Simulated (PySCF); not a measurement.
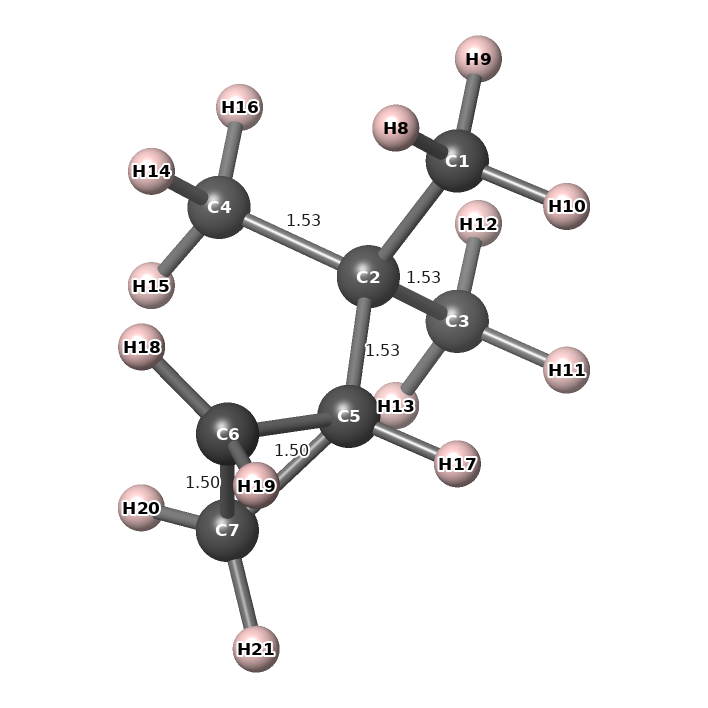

The numbers beside the sticks are distances in Å. Sticks don't show bond order. Computed geometry: PBE0-D3(BJ)/def2-SVP optimisation. No frequency run is at hand to confirm it as a minimum.

Question: Which of the marked bonds are single, double, triple or aromatic?

Answer: C2–C3 single; C2–C4 single; C2–C5 single; C5–C6 single; C6–C7 single.

Question: Write the SMILES.

Answer: CC(C)(C)C1CC1

The PBE0-D3(BJ)/def2-SVP geometry optimisation behind this (21 atoms in its input) took 55 s of wall time on one thread (processor not recorded).
